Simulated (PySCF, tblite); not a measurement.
# C₃H₈F₂Ge₃: geometry, infrared bands and NMR shifts

Aim: predict the infrared bands and NMR shifts of C₃H₈F₂Ge₃ (`[F][GeH]([F])[CH2]C#[C][GeH2][GeH3]`).

Computed with tblite 0.8.0 and PySCF 2.14.0, with density-fitted response routines of our own, on a single molecule in the gas phase. Atoms count from 0, in the outputs and in this text.

## (1) Starting geometry

16 atoms, charge 0, multiplicity 1; geometry from: force field or distance geometry start.

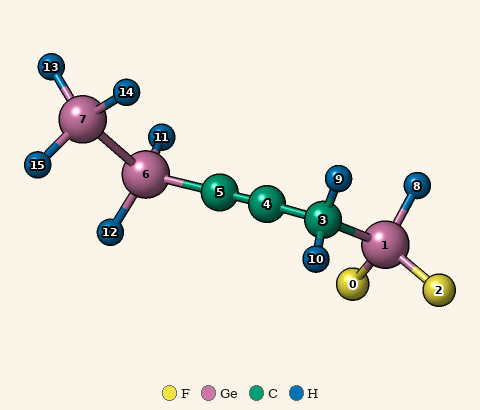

The starting geometry (fluorine yellow, germanium pink, carbon teal, hydrogen blue), atoms numbered.

## (2) Optimising the geometry with GFN2-xTB

What the job is given:

```
{"job": {"kind": "relax", "xc": "GFN2-xTB", "basis": "xTB"}, "charge": 0, "multiplicity": 1}
F     -3.001300    -1.117500    -1.690300
Ge    -3.466000    -0.084000    -0.362000
F     -4.853300     0.881700    -0.789900
C     -2.001400     1.083100     0.135700
C     -0.731900     0.366700    -0.035400
C      0.330000    -0.214400    -0.210100
Ge     1.987800    -1.104500    -0.481000
Ge     3.640000     0.167600     0.700700
H     -3.813500    -0.958600     0.883700
H     -2.096800     1.424500     1.218100
H     -2.068600     1.972100    -0.528900
H      1.852900    -2.566900     0.036700
H      2.413400    -1.094000    -1.949900
H      4.592900    -0.835000     1.404400
H      2.868300     1.012700     1.771500
H      4.339900     1.075400    -0.312200
```

Run with:

```bash
$ OMP_NUM_THREADS=1 python probes_run.py task.json out
```

This one command runs all jobs of the session in turn.

Log:

```text
step      E/eV     max force
  0    -700.53293    1.646
  1    -700.62199    3.081
  2    -700.74999    1.091
  3    -700.80928    0.738
  4    -700.93691    0.504
  5    -700.95522    0.421
  6    -700.98836    0.338
  7    -700.99983    0.350
  8    -701.02717    0.304
  9    -701.03599    0.182
 10    -701.04058    0.160
 11    -701.04368    0.154
 12    -701.04748    0.191
 13    -701.05060    0.141
 14    -701.05308    0.116
 15    -701.05496    0.096
 16    -701.05658    0.125
 17    -701.05813    0.106
 18    -701.05972    0.115
 19    -701.06150    0.107
 20    -701.06338    0.112
 21    -701.06495    0.108
 22    -701.06603    0.099
 23    -701.06686    0.094
 24    -701.06772    0.085
 25    -701.06867    0.107
 26    -701.06954    0.084
 27    -701.07013    0.050
 28    -701.07052    0.051
 29    -701.07089    0.071
 30    -701.07136    0.081
 31    -701.07200    0.074
 32    -701.07266    0.059
 33    -701.07315    0.040
 34    -701.07347    0.043
 35    -701.07377    0.042
 36    -701.07418    0.062
 37    -701.07476    0.087
 38    -701.07549    0.096
 39    -701.07631    0.087
 40    -701.07721    0.098
 41    -701.07813    0.100
 42    -701.07892    0.069
 43    -701.07944    0.053
 44    -701.07982    0.049
 45    -701.08028    0.066
 46    -701.08104    0.100
 47    -701.08222    0.127
 48    -701.08359    0.115
 49    -701.08458    0.059
 50    -701.08503    0.045
 51    -701.08523    0.033
 52    -701.08542    0.034
 53    -701.08562    0.029
 54    -701.08579    0.032
 55    -701.08594    0.041
 56    -701.08611    0.043
 57    -701.08633    0.036
 58    -701.08658    0.041
 59    -701.08677    0.030
 60    -701.08688    0.021
 61    -701.08696    0.022
 62    -701.08709    0.031
 63    -701.08731    0.048
 64    -701.08765    0.059
 65    -701.08801    0.046
 66    -701.08825    0.034
 67    -701.08840    0.036
 68    -701.08857    0.037
 69    -701.08891    0.067
 70    -701.08962    0.103
 71    -701.09060    0.111
 72    -701.09149    0.073
 73    -701.09197    0.041
 74    -701.09216    0.031
 75    -701.09231    0.039
 76    -701.09260    0.048
 77    -701.09301    0.074
 78    -701.09357    0.069
 79    -701.09421    0.052
 80    -701.09461    0.044
 81    -701.09480    0.052
 82    -701.09525    0.058
 83    -701.09587    0.073
 84    -701.09676    0.086
 85    -701.09741    0.075
 86    -701.09771    0.065
 87    -701.09811    0.034
 88    -701.09825    0.031
 89    -701.09840    0.029
 90    -701.09860    0.041
 91    -701.09889    0.049
 92    -701.09923    0.049
 93    -701.09954    0.047
 94    -701.09975    0.036
 95    -701.09989    0.028
 96    -701.10003    0.033
 97    -701.10022    0.037
 98    -701.10042    0.035
 99    -701.10059    0.027
100    -701.10068    0.020
101    -701.10072    0.014
102    -701.10076    0.019
103    -701.10085    0.025
104    -701.10098    0.041
105    -701.10116    0.049
106    -701.10136    0.048
107    -701.10153    0.047
108    -701.10165    0.023
109    -701.10174    0.017
110    -701.10180    0.021
111    -701.10188    0.018
112    -701.10197    0.016
113    -701.10205    0.013
114    -701.10210    0.012
115    -701.10213    0.009
```

Relaxation path: (not every step is listed)

```tsv
step	energy from step 0 (eV)	largest force (eV/Å)
0	0.0000	1.6461
1	-0.0891	3.0811
2	-0.2171	1.0905
3	-0.2763	0.7376
4	-0.4040	0.5043
5	-0.4223	0.4210
6	-0.4554	0.3375
7	-0.4669	0.3501
8	-0.4942	0.3040
18	-0.5268	0.1151
28	-0.5376	0.0515
38	-0.5426	0.0959
48	-0.5507	0.1149
58	-0.5537	0.0406
68	-0.5556	0.0371
78	-0.5606	0.0687
88	-0.5653	0.0312
98	-0.5675	0.0346
108	-0.5687	0.0234
110	-0.5689	0.0214
111	-0.5690	0.0179
112	-0.5690	0.0163
113	-0.5691	0.0132
114	-0.5692	0.0120
115	-0.5692	0.0092
```

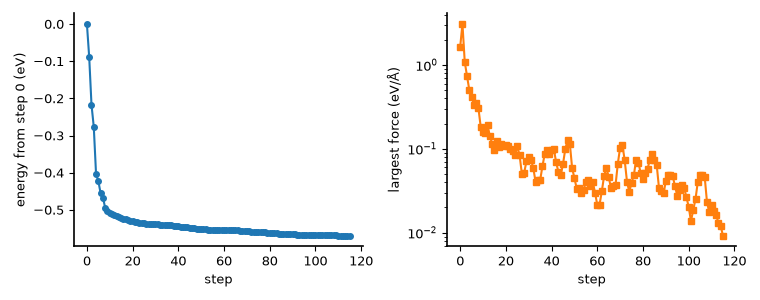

Energy and force, step by step.

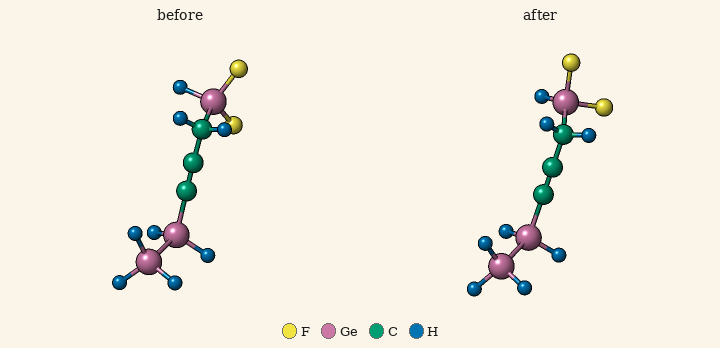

Before and after, at one scale.

Distances of close pairs at the start and the end, largest changes first:

```tsv
bond	before (Å)	after (Å)	change (Å)
Ge7–H14	1.567	1.499	-0.068
Ge1–C3	1.938	2.005	+0.067
Ge1–H8	1.561	1.506	-0.055
Ge7–H13	1.552	1.499	-0.053
Ge6–H11	1.557	1.507	-0.050
C3–H9	1.139	1.093	-0.046
Ge7–H15	1.530	1.498	-0.031
C3–C4	1.468	1.440	-0.028
```

The end geometry stands in the next job.

## (3) Harmonic vibrations with GFN2-xTB

What the job is given:

```
{"job": {"kind": "ir", "xc": "GFN2-xTB", "basis": "xTB"}, "charge": 0, "multiplicity": 1}
F     -3.838155    -0.495338    -1.924728
Ge    -3.517875    -0.179779    -0.241042
F     -4.933181     0.754741     0.189428
C     -1.959844     1.077379    -0.131171
C     -0.682102     0.417491    -0.200649
C      0.369144    -0.171151    -0.268500
Ge     2.045054    -1.059194    -0.338706
Ge     3.751771     0.149465     0.793410
H     -3.737088    -1.516670     0.417579
H     -2.050200     1.644561     0.798183
H     -2.084081     1.761088    -0.977748
H      1.787320    -2.419620     0.256000
H      2.321945    -1.287409    -1.800345
H      4.779347    -0.745827     1.416756
H      3.227643     1.003436     1.908081
H      4.512704     1.075771    -0.105510
```

Log:

```text
mode    cm-1     km/mol
  1      -2.9      0.82
  2      17.6      4.28
  3      23.3      0.05
  4      34.2      1.39
  5      48.1      0.51
  6     118.0      7.33
  7     126.2     13.16
  8     153.1     14.86
  9     176.7     18.10
 10     200.5      9.66
 11     257.6      2.71
 12     295.0     13.85
 13     313.0     33.90
 14     330.4      2.62
 15     410.7     43.12
 16     444.0      0.43
 17     447.5      4.17
 18     463.9    237.66
 19     474.5    128.70
 20     554.7     91.65
 21     572.0    143.90
 22     576.7     55.30
 23     637.7    188.03
 24     645.1    682.60
 25     731.1     35.51
 26     777.0    435.67
 27     851.1    148.59
 28     864.1     85.69
 29     864.4    127.33
 30    1056.2      0.91
 31    1063.9      5.60
 32    1143.8     19.47
 33    1368.0      5.09
 34    1889.7    273.92
 35    1911.6    213.09
 36    1943.6    291.30
 37    1971.0    390.18
 38    2033.9    518.72
 39    2036.3    614.94
 40    2287.1    122.91
 41    2911.8      3.98
 42    2941.5      6.96
```

Which atoms move in the most intense modes:

```tsv
cm⁻¹	km/mol	atoms
464	237.7	F2 50 %, Ge1 20 %, F0 12 %
645	682.6	H11 71 %
777	435.7	H11 21 %, H12 20 %, H13 19 %, H15 18 %
1890	273.9	H8 97 %
1944	291.3	H13 31 %, H14 29 %, H15 27 %
1971	390.2	H12 60 %, H11 36 %
2034	518.7	H14 57 %, H13 39 %
2036	614.9	H15 64 %, H13 26 %
```

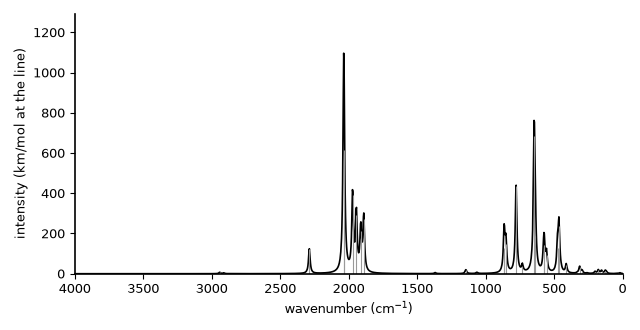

The infrared spectrum from these modes, unscaled. Lines are broadened to a width of 14 cm⁻¹ (Lorentzian).

## (4) NMR shieldings: PBE0/pcSseg-1

Settings changed since step 3:

```diff
@@ -1,2 +1,2 @@
-{"job": {"kind": "ir", "xc": "GFN2-xTB", "basis": "xTB"}, "charge": 0, "multiplicity": 1}
+{"job": {"kind": "nmr", "xc": "PBE0", "basis": "pcSseg-1"}, "charge": 0, "multiplicity": 1}
 F     -3.838155    -0.495338    -1.924728
```

Level: GIAO PBE0/pcSseg-1 NMR shielding, non-relativistic, gas phase.

Log:

```text
coarse grid: 68168 points
cycle   1  E = -6547.7729212987  dE = -1.297e+00  |g| = 1.707e+00  |ddm| = 4.467e+00
cycle   2  E = -6547.4470793307  dE =  3.258e-01  |g| = 2.188e+00  |ddm| = 2.490e+00
cycle   3  E = -6548.0126312299  dE = -5.656e-01  |g| = 3.726e-01  |ddm| = 1.764e+00
cycle   4  E = -6548.0311734982  dE = -1.854e-02  |g| = 1.360e-01  |ddm| = 3.187e-01
cycle   5  E = -6548.0333353701  dE = -2.162e-03  |g| = 7.084e-02  |ddm| = 1.287e-01
cycle   6  E = -6548.0345449051  dE = -1.210e-03  |g| = 7.289e-03  |ddm| = 5.277e-02
cycle   7  E = -6548.0345554406  dE = -1.054e-05  |g| = 1.869e-03  |ddm| = 9.487e-03
cycle   8  E = -6548.0345563800  dE = -9.394e-07  |g| = 4.062e-04  |ddm| = 2.640e-03
final grid: 138928 points
cycle   9  E = -6548.0345677776  dE = -6.348e-08  |g| = 4.561e-04  |ddm| = 2.484e-03
cycle  10  E = -6548.0345677564  dE =  2.120e-08  |g| = 5.580e-04  |ddm| = 8.408e-04
cycle  11  E = -6548.0345678100  dE = -5.365e-08  |g| = 1.257e-04  |ddm| = 5.024e-04
cycle  12  E = -6548.0345678134  dE = -3.372e-09  |g| = 2.124e-05  |ddm| = 9.659e-05
cycle  13  E = -6548.0345678135  dE = -8.913e-11  |g| = 9.424e-06  |ddm| = 2.067e-05
converged SCF energy = -6548.0345678135

GIAO shielding tensors (ppm)
atom      isotropic    diamagn.    paramagn.     s11        s22        s33       span
  0 F      331.671     475.635    -143.964    248.321    364.378    382.316    133.995
  1 Ge    1298.787    2752.901   -1454.114   1205.568   1277.106   1413.688    208.120
  2 F      324.788     471.873    -147.085    237.920    361.089    375.355    137.435
  3 C      169.651     255.221     -85.570    153.115    169.082    186.758     33.643
  4 C       79.918     268.953    -189.035    -17.173    -14.026    270.953    288.126
  5 C      101.982     272.958    -170.976     15.537     20.369    270.040    254.502
  6 Ge    1615.917    2755.546   -1139.629   1553.695   1619.780   1674.276    120.581
  7 Ge    1678.584    2754.373   -1075.789   1645.154   1669.041   1721.558     76.404
  8 H       25.468      26.548      -1.080     19.318     19.972     37.114     17.796
  9 H       29.075      29.908      -0.833     22.949     29.334     34.943     11.994
 10 H       28.777      28.945      -0.169     23.343     28.711     34.276     10.934
 11 H       27.454      29.395      -1.941     19.821     23.199     39.343     19.523
 12 H       27.413      29.022      -1.609     19.959     22.830     39.450     19.491
 13 H       28.435      27.937       0.498     21.385     22.574     41.346     19.961
 14 H       28.375      28.689      -0.314     21.225     23.667     40.234     19.009
 15 H       28.334      28.186       0.147     21.387     22.769     40.845     19.458
```

It took 1.8 min on 1 thread of Arm Neoverse N1, shared host; peak memory 1.3 GiB.

The references, computed at this level on geometries of the same kind, shield at (ppm): 1H TMS 31.72, 13C TMS 186.9, 19F CFCl3 170.9, 73Ge GeMe4 1331. Their shielding less the atom's gives the shift. The references are single molecules in the gas phase, so shifts against H2O, NH3, PH3, H3PO4 or CFCl3 are not on the usual liquid scales and can be off by tens of ppm. Atoms listed in one row are averaged.

```tsv
atoms	environment	σ (ppm)	δ (ppm)
C4	alkyne carbon	79.9	107.0
C5	alkyne carbon	102.0	84.9
C3	propargylic sp3 CH2 bonded to Ge	169.7	17.3
H8	hydrogen on a germanium bonded to C, 2 F	25.47	6.25
H11, H12	hydrogen on a germanium bonded to C, Ge	27.43	4.28
H13, H14, H15	hydrogen on a germanium bonded to Ge	28.38	3.34
H9, H10	hydrogen on a propargylic sp3 CH2 bonded to Ge	28.93	2.79
F0, F2	fluorine bonded to Ge	328.2	-157.3
Ge1	germanium bonded to C, 2 F, H	1299	32
Ge6	germanium bonded to C, Ge, 2 H	1616	-285
Ge7	germanium bonded to Ge, 3 H	1679	-348
```

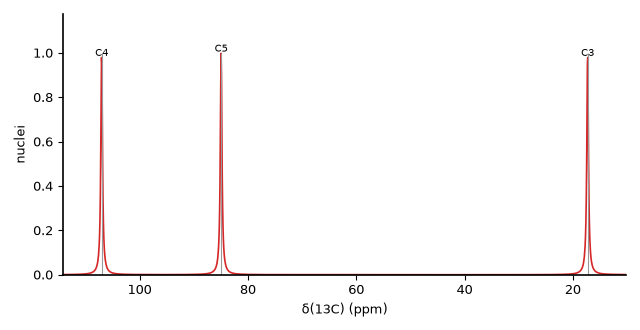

13C lines at the computed shifts, without couplings. Lines are broadened to a width of 0.36 ppm (Lorentzian).

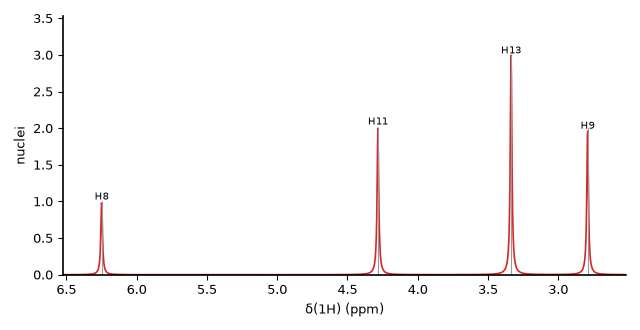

1H lines at the computed shifts, without couplings. Lines are broadened to a width of 0.01 ppm (Lorentzian).

Charges from the same density, by scheme (e):

```tsv
atoms	Mulliken	IAO	Hirshfeld	ESP fit
F0, F2	-0.49	-0.53	-0.25	-0.36
Ge1	1.18	1.34	0.58	0.91
C3	-0.49	-0.53	-0.11	-0.58
C4	-0.07	-0.03	-0.05	0.10
C5	-0.36	-0.32	-0.18	-0.31
Ge6	0.29	0.41	0.27	0.26
Ge7	0.01	0.21	0.21	0.12
```

IAO charges:

F0 -0.52; Ge1 1.34; F2 -0.53; C3 -0.53; C4 -0.03; C5 -0.32; Ge6 0.41; Ge7 0.21; H8 -0.08; H9 0.19; H10 0.20; H11 -0.07; H12 -0.07; H13 -0.07; H14 -0.06; H15 -0.07

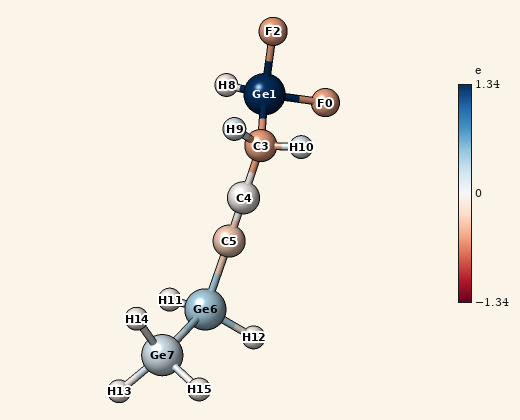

IAO charges, as colours on the atoms.

Mayer bond orders: F0–Ge1 0.82, Ge1–F2 0.80, Ge1–C3 0.91, C3–C4 1.04, C4–C5 2.73, C5–Ge6 0.81, Ge6–Ge7 0.91.

## (5) Outcome

| quantity | value |
| --- | --- |
| strongest single infrared mode (GFN2-xTB) | 645 cm⁻¹, 683 km/mol |
| zero-point energy (GFN2-xTB) | 51.4 kcal/mol |
| 13C shifts against TMS (PBE0/pcSseg-1) | 107.0, 84.9, 17.3 ppm |
| 1H shifts against TMS (PBE0/pcSseg-1, means over atoms taken as alike) | 6.25, 4.28, 3.34, 2.79 ppm |
| 19F shifts against CFCl3 (PBE0/pcSseg-1, means over atoms taken as alike) | -157.3 ppm |
| 73Ge shifts against GeMe4 (PBE0/pcSseg-1) | 32, -285, -348 ppm |

Over 115 steps the energy fell by 0.569 eV; of the close pairs, Ge7–H14 changed most, 1.567 to 1.499 Å. The lowest mode is slightly imaginary (3i cm⁻¹), a soft motion within the noise of the Hessian, so the minimum is not strictly shown. The strongest single mode, at 645 cm⁻¹, moves mainly H11. GFN2-xTB is a fitted tight-binding method: band positions and strengths are rough. Its intensities can rank the bands wrongly. At PBE0/pcSseg-1: Shielding is most anisotropic at C4 (span 288 ppm, paramagnetic term -189 ppm). Spin-orbit coupling is left out, which matters for shieldings and couplings at and beside the heavy atoms.
